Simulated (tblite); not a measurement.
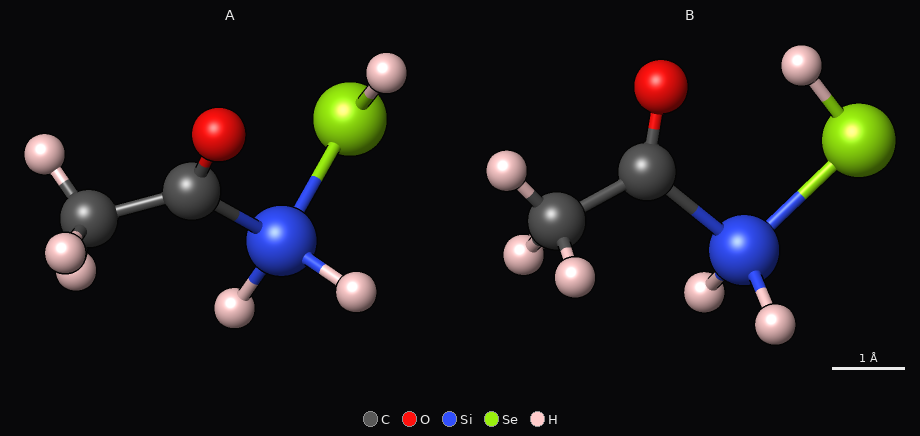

Two geometries of C2H6OSeSi, drawn at one scale. One is the start of a relaxation, the other its converged end. The picture is a ball-and-stick view, seen at a tilt.

Computed with tblite, GFN2-xTB geometry optimisation, gas phase. 

> Which geometry has the lower energy?

Structure B is the relaxed one. The energy falls by 0.358 eV in 121 geometry steps. The atom that moves furthest after the best rigid fit is the O atom (1.28 Å). By element the largest moves are O 1.28 Å, Se 1.04 Å, H 0.82 Å, C 0.47 Å, Si 0.14 Å. Some distances before and after: H–Se 1.543 → 1.439 Å, C–Si 1.851 → 1.936 Å, Se–Si 2.285 → 2.248 Å, C–H 1.120 → 1.088 Å. Among the angles between lasting bonds that change: C–Si–Se 109.7° → 101.1°, C–C–Si 120.8° → 117.0°, Se–Si–H 109.2° → 112.9°. Among other motions, groups turn about C–Si by about 60°, Se–Si by about 60°, C–C by about 60°. The run took 0.63 s on 1 thread of Arm Neoverse V1, with other jobs on the host.
